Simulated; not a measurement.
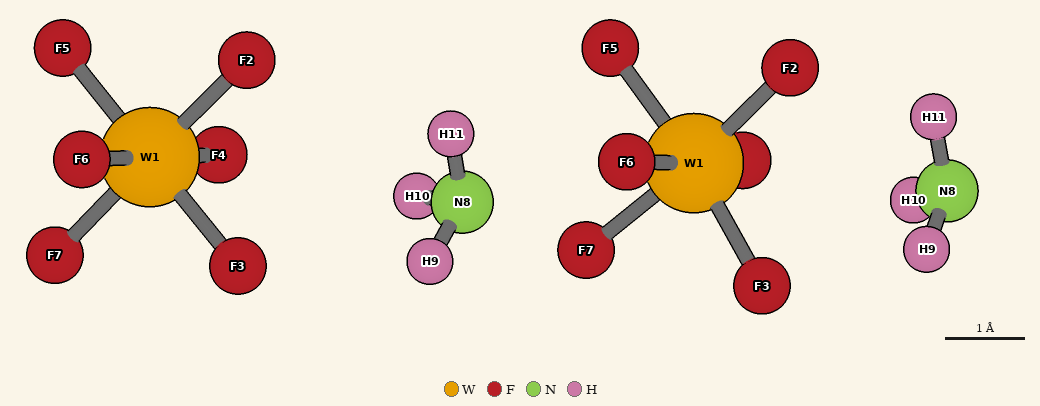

Two geometries of WNH₃F₆, drawn at one scale. One is the start of a relaxation, the other its converged end. The picture is a ball-and-stick view, seen at a tilt.

Method: RKS PBE/def2-SVP. Settings: no spin polarisation; force threshold 0.03 eV/Å; at most 50 steps.

Which of the two is the end point?

Answer. The left one is the relaxed one. The run was meant to prepare an end point of a later path (reaction) calculation, from a guessed geometry; whether the relaxed structure still is that end point isn't judged here. The energy falls by 0.290 eV in 7 geometry steps. The largest force component goes from 0.64 to 0.024 eV/Å. The forces were under the threshold at step 5 (counted from 0), but the run went on from there. The atom that moves furthest after the best rigid fit is H11 (0.52 Å). By element the largest moves are H 0.52 Å, N 0.49 Å, F 0.35 Å, W 0.33 Å. Some distances before and after: W1–N8 3.293 → 4.098 Å, N8–H11 1.037 → 1.028 Å, N8–H10 1.020 → 1.028 Å, W1–F3 1.873 → 1.867 Å. Bond angles that change, for instance: F3–W1–F4 98.4° → 89.5°, F2–W1–F3 97.1° → 89.3°, F3–W1–F5 172.4° → 179.6°. The run took 19 s on 4 threads of Arm Neoverse V2, on a shared host, peak memory 0.22 GiB.
